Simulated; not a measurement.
# Single-point calculation of CrPb$_{3}$S$_{4}$

System: CrPb$_{3}$S$_{4}$ (defect cell, 8 atoms in the cell).
Method: DFT, PBEsol, PAW, plane waves, scalar-relativistic, spin-polarised.

It belongs to a series of runs on one base structure; here: moments + scaled by 0.4, plain SCF. Figures and captions count atoms from 1; the log counts them from 0 in places.

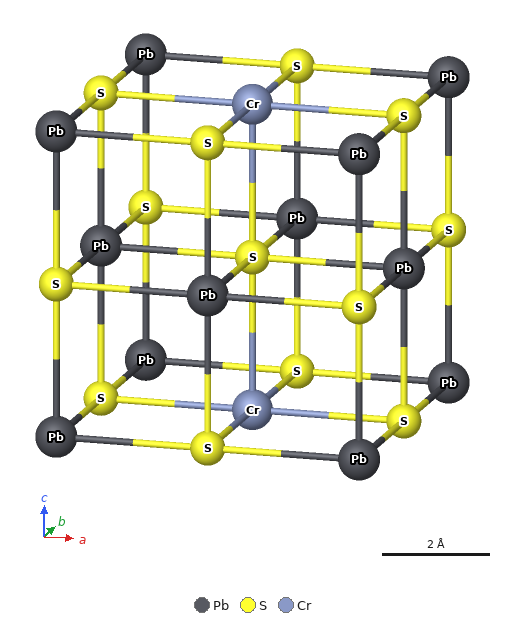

The structure as given in the input (ball-and-stick view of the cell of the calculation, seen slightly off an axis). An atom can appear more than once, as a periodic image. Near neighbours in the periodic cell (some may lie outside the picture): Pb has 6 S at 2.96 Å; S has 2 Cr at 2.96 Å and 4 Pb at 2.96 Å; S has 6 Pb at 2.96 Å; Cr has 6 S at 2.96 Å.

## Input
```yaml
crystal:
  lattice:
    - [5.9143, 0.0, 0.0]
    - [0.0, 5.9143, 0.0]
    - [0.0, 0.0, 5.9143]
  atoms:
    - { symbol: Pb, position: [0.0, 0.0, 0.0] }
    - { symbol: S, position: [0.5, 0.0, 0.0] }
    - { symbol: Pb, position: [0.0, 0.5, 0.5] }
    - { symbol: S, position: [0.5, 0.5, 0.5] }
    - { symbol: Pb, position: [0.5, 0.0, 0.5] }
    - { symbol: S, position: [0.0, 0.0, 0.5] }
    - { symbol: Cr, position: [0.5, 0.5, 0.0], spin: 1.2 }
    - { symbol: S, position: [0.0, 0.5, 0.0] }
magnetization:
  spin_polarized: true
hamiltonian:
  xc: pbesol
  pseudopotentials: { kind: paw }
basis:
  ecutwfc: 420
kpoints:
  mp_grid: { grid: [3, 3, 3] }
scf:
  occupations: { method: fermi_dirac, width: 0.05 }
  lower_state_search: "off"
output:
  forces: true
  stress: true
  write_density: true
  write_potential: true
  elf: true
  volumetric_format: npy
```

Command:
```bash
dft run input.yaml --threads 4 --pin off --max-ram 9216MiB --backend cpu --events-out ev --progress --plain --runs-dir out
```

## What the program printed
```
Engine: dft, aarch64-unknown-linux-gnu
Pseudopotentials: kind: paw
Pseudopotential: Pb, paw, valence charge 14, recommended cutoff 420 eV (normal), Pb.paw
Pseudopotential: S, paw, valence charge 6, recommended cutoff 420 eV (normal), S.paw
Pseudopotential: Cr, paw, valence charge 14, recommended cutoff 420 eV (normal), Cr.paw
Functional definition: PBEsol
  exchange = pbesol_x
  correlation = pbesol_c
Crystal: 8 atoms, lattice volume = 206.876 Å³
Basis set: ecut = 420 eV, 3959 PW (Γ), exchange–correlation on 80×80×80 points (8 copies of the dense FFT grid, shifted against one another)
Bands: 49, of which v1, the nominal top of the filled ones, is band 40 counted from 1 (39 counted from 0)
Symmetry: 48 space group operations
Space group: Pm-3m (ITA 221), of the structure as read, at distance tolerance 5.9e-5 Å
Magnetic group: BNS 221.92 (UNI 1594), of the structure as read, at distance tolerance 5.9e-5 Å
k-points: 4 of 27
Non-local potential: Pb, projectors of the file, l = 0: 2, l = 1: 2, l = 2: 2, l = 3: 2
Non-local potential: S, projectors of the file, l = 0: 2, l = 1: 2, l = 2: 2
Non-local potential: Cr, projectors of the file, l = 0: 3, l = 1: 2, l = 2: 3, l = 3: 1
PAW form: soft (Blöchl's): semilocal exchange-correlation on the pseudo side does not see the compensation charge
PAW frozen core: Pb, regenerated for the run's functional, and the local potential with it (the file was generated under x = pbe(κ = 0.804, μ = 0.2195149727645171), c = pbe(β = 0.06672455060314922))
PAW frozen core: S, regenerated for the run's functional, and the local potential with it (the file was generated under x = pbe(κ = 0.804, μ = 0.2195149727645171), c = pbe(β = 0.06672455060314922))
PAW frozen core: Cr, regenerated for the run's functional, and the local potential with it (the file was generated under x = pbe(κ = 0.804, μ = 0.2195149727645171), c = pbe(β = 0.06672455060314922))
PAW one-centre angular grid: Pb, 590 points (default); XC on 64 Gauss nodes
PAW one-centre angular grid: S, 110 points (default); XC on 64 Gauss nodes
PAW one-centre angular grid: Cr, 590 points (default); XC on 64 Gauss nodes
Initial density: superposition of atomic densities (chi_scale 0.1, normalization cell, long waves kept (reshape's long-wave potential 0.10 eV rms))
Starting moments: Σ|m| = 1.2 μB on 1 of 8 sites
Initial wavefunctions: pseudopotential atomic-orbital guess
Functional: x = pbesol(κ = 0.804, μ = 0.12345679012345678), c = pbesol(β = 0.046)
SCF iter   1: F=—  HF=-42156.252463 eV  |F-HF|=—  |Δ(HF+E_count)|=         —  Δρ=5.88e-2 (↑5.88e-2 ↓3.44e-2)  dr2=7.25e0  dr2_m=3.63e0  M=3.407 μB ∫|m|=3.546 μB  β_m=1.00  ethr=3.10e-3  ⟨swp⟩=9.2  Hψ=1724  notcnv=0  defer=1
preconditioner: auto → Resta (q_TF=auto, 2.329 Å⁻¹)  ε∞=4.8  [insulator: Δε(μ)=0.116 eV  Ē_g=11.207 eV  σ=0.050 eV  W_gap=0.51  n_scr=32 (ndim 8)  ℏωp=21.9 eV  f_vac=0.000  D(μ)=4.92/eV (n_scr^D=26)  ε∞_Penn≈4.8]
spin=Collinear: Resta preconditioning applied to the charge; magnetization (m = ρ↑ − ρ↓) channel mixes plain (no charge-response kernel on spin).
SCF iter   2: F=—  HF=-42155.825055 eV  |F-HF|=—  |Δ(HF+E_count)|=   4.27e-1  Δρ=2.12e-2 (↑1.31e-2 ↓2.12e-2)  dr2=2.83e0  dr2_m=2.54e-1  M=4.000 μB ∫|m|=4.200 μB  β_m=1.00  ethr=3.10e-3  ⟨swp⟩=3.2  Hψ=760  notcnv=0  defer=14
SCF iter   3: F=—  HF=-42155.774931 eV  |F-HF|=—  |Δ(HF+E_count)|=   5.01e-2  Δρ=8.86e-3 (↑8.86e-3 ↓8.43e-3)  dr2=9.56e-1  dr2_m=4.55e-2  M=4.000 μB ∫|m|=4.425 μB  β_m=1.00  ethr=3.10e-3  ⟨swp⟩=2.2  Hψ=506  notcnv=0  defer=14
SCF iter   4: F=—  HF=-42155.878041 eV  |F-HF|=—  |Δ(HF+E_count)|=   1.03e-1  Δρ=6.90e-3 (↑6.90e-3 ↓3.54e-3)  dr2=2.61e-1  dr2_m=1.21e-2  M=4.000 μB ∫|m|=4.551 μB  β_m=1.00  ethr=1.19e-3  ⟨swp⟩=3.2  Hψ=721  notcnv=0  defer=18
SCF iter   5: F=—  HF=-42156.053476 eV  |F-HF|=—  |Δ(HF+E_count)|=   1.75e-1  Δρ=4.51e-3 (↑4.51e-3 ↓1.57e-3)  dr2=6.95e-2  dr2_m=5.76e-3  M=4.000 μB ∫|m|=4.491 μB  β_m=0.30  ethr=3.27e-4  ⟨swp⟩=3.6  Hψ=725  notcnv=0  defer=18
SCF iter   6: F=—  HF=-42156.164215 eV  |F-HF|=—  |Δ(HF+E_count)|=   1.11e-1  Δρ=7.54e-4 (↑5.84e-4 ↓7.54e-4)  dr2=3.72e-3  dr2_m=1.39e-4  M=4.000 μB ∫|m|=4.531 μB  β_m=1.00  ethr=8.68e-5  ⟨swp⟩=2.2  Hψ=695  notcnv=0  defer=16
SCF iter   7: F=—  HF=-42156.223939 eV  |F-HF|=—  |Δ(HF+E_count)|=   5.97e-2  Δρ=9.28e-4 (↑9.28e-4 ↓4.20e-4)  dr2=1.07e-3  dr2_m=6.99e-4  M=4.000 μB ∫|m|=4.556 μB  β_m=1.00  ethr=4.65e-6  ⟨swp⟩=2.0  Hψ=676  notcnv=0  defer=16
SCF iter   8: F=—  HF=-42156.252898 eV  |F-HF|=—  |Δ(HF+E_count)|=   2.90e-2  Δρ=2.51e-4 (↑2.51e-4 ↓2.35e-4)  dr2=4.68e-4  dr2_m=2.17e-6  M=4.000 μB ∫|m|=4.559 μB  β_m=1.00  ethr=1.33e-6  ⟨swp⟩=2.0  Hψ=734  notcnv=0  defer=16
SCF iter   9: F=—  HF=-42156.269956 eV  |F-HF|=—  |Δ(HF+E_count)|=   1.71e-2  Δρ=5.47e-4 (↑5.47e-4 ↓1.62e-4)  dr2=4.19e-4  dr2_m=2.28e-4  M=4.000 μB ∫|m|=4.572 μB  β_m=1.00  ethr=5.85e-7  ⟨swp⟩=2.0  Hψ=564  notcnv=0  defer=16
SCF iter  10: F=—  HF=-42156.277825 eV  |F-HF|=—  |Δ(HF+E_count)|=   7.87e-3  Δρ=6.21e-5 (↑2.36e-5 ↓6.21e-5)  dr2=6.81e-6  dr2_m=1.88e-6  M=4.000 μB ∫|m|=4.572 μB  β_m=1.00  ethr=5.23e-7  ⟨swp⟩=2.0  Hψ=720  notcnv=0  defer=16
SCF iter  11: F=—  HF=-42156.282454 eV  |F-HF|=—  |Δ(HF+E_count)|=   4.63e-3  Δρ=1.70e-4 (↑1.70e-4 ↓5.82e-5)  dr2=3.49e-5  dr2_m=2.38e-5  M=4.000 μB ∫|m|=4.576 μB  β_m=0.30  ethr=8.51e-9  ⟨swp⟩=2.5  Hψ=694  notcnv=0  defer=16
Mixer restart at iter 11: flushing history
spin-set hold released at iteration 11 (site moments contracting): the magnetisation degrees of freedom join the quasi-Newton model from the next iteration; the mixer history was flushed
SCF iter  12: F=—  HF=-42156.284820 eV  |F-HF|=—  |Δ(HF+E_count)|=   2.37e-3  Δρ=1.58e-4 (↑1.58e-4 ↓8.46e-5)  dr2=1.77e-5  dr2_m=2.68e-5  M=4.000 μB ∫|m|=4.577 μB  β_m=0.65  ethr=8.51e-9  ⟨swp⟩=2.0  Hψ=697  notcnv=0  defer=16
SCF iter  13: F=—  HF=-42156.287205 eV  |F-HF|=—  |Δ(HF+E_count)|=   2.38e-3  Δρ=8.20e-5 (↑8.20e-5 ↓5.15e-5)  dr2=3.96e-6  dr2_m=8.11e-6  M=4.000 μB ∫|m|=4.582 μB  β_m=0.82  ethr=8.51e-9  ⟨swp⟩=3.1  Hψ=922  notcnv=0  defer=16
SCF iter  14: F=—  HF=-42156.287263 eV  |F-HF|=—  |Δ(HF+E_count)|=   5.80e-5  Δρ=5.49e-5 (↑5.49e-5 ↓2.16e-5)  dr2=1.30e-5  dr2_m=6.33e-7  M=4.000 μB ∫|m|=4.581 μB  β_m=0.82  ethr=4.95e-9  ⟨swp⟩=2.0  Hψ=698  notcnv=0  defer=16
SCF iter  15: F=—  HF=-42156.287261 eV  |F-HF|=—  |Δ(HF+E_count)|=   1.72e-6  Δρ=3.25e-5 (↑3.25e-5 ↓2.81e-6)  dr2=2.16e-6  dr2_m=5.45e-7  M=4.000 μB ∫|m|=4.582 μB  β_m=0.77  ethr=4.95e-9  ⟨swp⟩=2.0  Hψ=698  notcnv=0  defer=16
SCF iter  16: F=-42156.287261 eV  HF=-42156.287261 eV  |F-HF|=5.83e-8  |Δ(HF+E_count)|=   3.82e-7  Δρ=6.31e-6 (↑6.31e-6 ↓1.54e-6)  dr2=7.95e-8  dr2_m=2.50e-8  M=4.000 μB ∫|m|=4.582 μB  ethr=1.25e-10  ⟨swp⟩=15.5  Hψ=2918  notcnv=0
the last iteration of the SCF fills more bands at one k-point than at another: 41 at σ=↑ k=3 and 43 at σ=↑ k=0; 38 at every k-point of σ=↓ (a band counts as filled where it holds over half of its capacity, the bands of one level by their mean; [...]
SCF 1 converged in 16 iterations: F = -42156.287261 eV  dr2 = 7.95e-8
  greatest PAW one-centre occupation: 1.000 electrons in one spin orbital (limit 2), on the Cr atom at site 6 (counted from 0), in its partial waves of l = 0
```

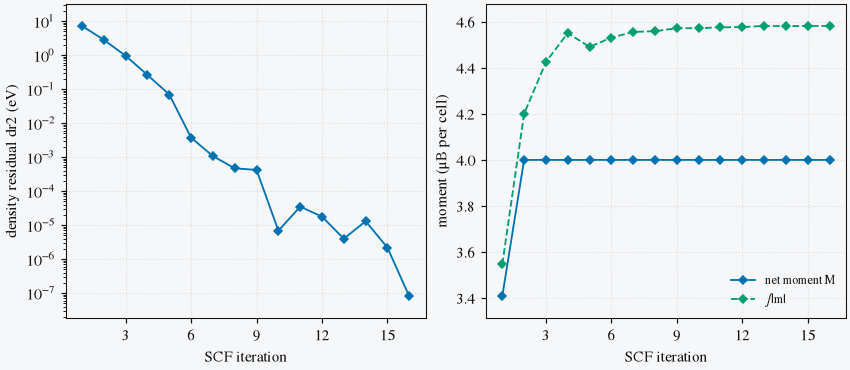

Convergence of the self-consistent field: density residual dr2 and magnetic moment against the SCF iteration. The residual falls unevenly and jumps up by a factor of two or more 2 times on the way down. The net moment goes from 3.4 to 4.0 μB per cell.

```
SCF converged after 16 iterations
Magnetization: 4.0000 μB (42.0000 up, 38.0000 down)
Absolute magnetization: 4.5811 μB (∫|ρ↑−ρ↓|, with the PAW one-centre terms)
Spin contamination: 0.1356 ħ² per cell (⟨S²⟩ above its minimum at these occupations)
Per-site moments (μB) at R_I (Å): [(0.0034993693010105464, 1.2198243750000002), (-0.08160651827434282, 1.2198243750000002), (0.0034993693010109536, 1.2198243750000002), (-0.08160651827434254, 1.2198243750000002), (0.003499369301010538, 1.2198243750000002), (-0.0012212318694909993, 1.2198243750000002), (3.900773704513479, 1.2198243750000002), (-0.08160651827434429, 1.2198243750000002)]
Free energy (F): -42156.287261 eV
Harris-Foulkes:  -42156.287261 eV  (|F-HF|=5.83e-8)
Internal energy: -42156.279310 eV  (E = F + TS)
E sigma→0 (E₀):  -42156.283285 eV
Entropy (-TS):   -0.007951 eV (-0.994 meV/atom)
Fermi energy:    7.450411 eV
--- Per-component energies (eV) ---
  E_band       = -498.222383
  E_kinetic    = 1618.086518
  E_local      = -5840.889883  (includes V_loc(G=0)·N_el)
  E_nonlocal   = 1258.892885
  E_hartree    = 2321.714292
  E_xc         = -1173.576065
  E_vxc        = -915.954321  (∫ρ·V_xc dr)
  E_paw        = -34270.071448  (= ΣΔE_a)
  E_vpaw       = -1261.770946  (= ΣTr[D̂ρ^β])
  E_aug_tail   = 0.000462  (compensation charges beyond the density's cutoff)
  E_ewald      = -6071.030218
  E_core_change = 0.594147  (= ΣΔE_core)
  E_smearing   = -0.007951  (= −TS)
  E_closure    = 0.000000  (closes the sum)
  Σ components = -42156.287261   (vs F -42156.287261, Δ=0.00e0)
--- Forces (eV/Å), atoms counted from 1 ---
  atom   1  Pb     0.00000000     0.00000000     0.00000000
  atom   2  S     -0.00000000    -0.00000000    -0.00000000
  atom   3  Pb     0.00000000     0.00000000     0.00000000
  atom   4  S      0.00000000    -0.00000000    -0.00000000
  atom   5  Pb    -0.00000000    -0.00000000     0.00000000
  atom   6  S     -0.00000000     0.00000000     0.00000000
  atom   7  Cr     0.00000000     0.00000000    -0.00000000
  atom   8  S      0.00000000     0.00000000     0.00000000
  max |Σ_I F_I| component: 3.55e-28 eV/Å
--- Stress (GPa, compression-positive) ---
       -5.401785       0.000000       0.000000
       -0.000000      -5.401785       0.000000
        0.000000       0.000000      -5.401785
  P = ⅓ Tr σ = -5.4018 GPa (-54.018 kbar)
--- Band table (eV; the first three rows and the last of 8) ---
  k-point 0 ↑: bands = ["-65.1293", "-36.6160", "-36.6160", "-36.6160", "-9.1475", "-9.0869", "-9.0869", "-9.0099", "-9.0099", "-9.0099", "-8.9711", "-8.9711", "-8.9653", "-8.9653", "-8.9653", "-8.9579", "-8.9295", "-8.9295", "-8.9295", "-5.7408", "-4.3228", "-4.3228", "-4.0537", "0.5402", "0.5402", "1.4663", "2.6464", "2.6464", "2.6464", "4.2361", "4.2361", "4.2361", "4.6581", "4.6581", "4.6581", "5.7481", "5.7481", "5.7481", "6.0906", "6.0906", "6.0906", "6.4687", "6.4687", "8.0301", "11.8491", "11.8491", "11.8491", "13.1133", "13.1133"]
  k-point 1 ↑: bands = ["-65.1293", "-36.6161", "-36.6160", "-36.6160", "-9.1121", "-9.0670", "-9.0545", "-9.0083", "-8.9943", "-8.9913", "-8.9913", "-8.9750", "-8.9690", "-8.9669", "-8.9661", "-8.9661", "-8.9495", "-8.9495", "-8.9295", "-5.4489", "-4.6967", "-4.2983", "-4.1185", "-0.0656", "0.1786", "0.7493", "2.9604", "2.9604", "3.8607", "3.8607", "3.8832", "4.7025", "4.7025", "5.0829", "5.4412", "5.4412", "5.9032", "6.0941", "6.3188", "6.3188", "6.4534", "6.4692", "6.7953", "9.5429", "10.2851", "10.8960", "11.3403", "12.1113", "12.1113"]
  k-point 2 ↑: bands = ["-65.1293", "-36.6161", "-36.6161", "-36.6160", "-9.0729", "-9.0506", "-9.0369", "-8.9949", "-8.9935", "-8.9907", "-8.9888", "-8.9863", "-8.9747", "-8.9744", "-8.9657", "-8.9606", "-8.9540", "-8.9531", "-8.9459", "-5.1898", "-4.5818", "-4.5474", "-4.3006", "-0.4606", "-0.3028", "0.0912", "3.2780", "3.5806", "3.9176", "4.3588", "4.4365", "4.8228", "4.9628", "5.0832", "5.6508", "5.7037", "6.1817", "6.3040", "6.3174", "6.3896", "6.5683", "6.9954", "7.6464", "9.7170", "10.1143", "10.2211", "10.2583", "10.8406", "10.8515"]
  k-point 3 ↓: bands = ["-61.2348", "-32.7607", "-32.7607", "-32.7607", "-9.0413", "-9.0303", "-9.0303", "-9.0008", "-9.0004", "-9.0004", "-8.9851", "-8.9802", "-8.9687", "-8.9687", "-8.9605", "-8.9605", "-8.9541", "-8.9541", "-8.9407", "-5.0213", "-4.6129", "-4.6129", "-4.5153", "-0.8402", "-0.8402", "-0.5273", "3.5486", "4.7566", "4.7566", "4.7661", "5.2709", "5.2709", "5.3096", "5.6840", "5.6840", "6.2342", "6.2342", "6.7809", "9.3400", "9.6032", "9.6032", "9.6822", "10.0132", "10.0132", "10.0335", "10.2760", "10.2760", "10.4380", "10.4380"]
```

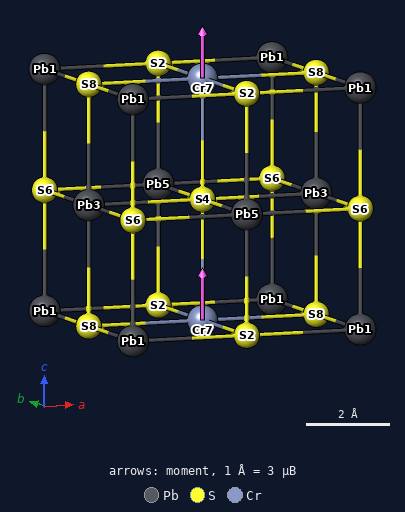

Magnetic moments of the sites as pink arrows (ball-and-stick view of the cell of the calculation, seen slightly off an axis; atoms are numbered from 1 in the order of the input); small moments hardly show. The run is collinear, so the axis drawn is arbitrary. Site moments: Cr7 (3.90 μB); S2, S4, S8 (−0.08 μB). They are counted near the atoms and needn't add up to the moment of the cell.

## Results in brief

| quantity | value |
| --- | --- |
| outcome | converged |
| electrons treated | 80 |
| free energy | −42156.2873 eV |
| Fermi energy | 7.450 eV |
| net moment of the cell | 4.00 μB |
| integrated absolute moment | 4.58 μB |
| pressure | −5.40 GPa |
| largest force (length of the vector) | under 0.001 eV/Å |
| hardware | 4 threads of Arm Neoverse V2, 24 GiB of memory available, shared host |
| wall time | 3.6 s (CPU time 12 s) |
| peak memory | 0.55 GiB |

## Remarks

Spin–orbit coupling is left out, which matters for Pb.
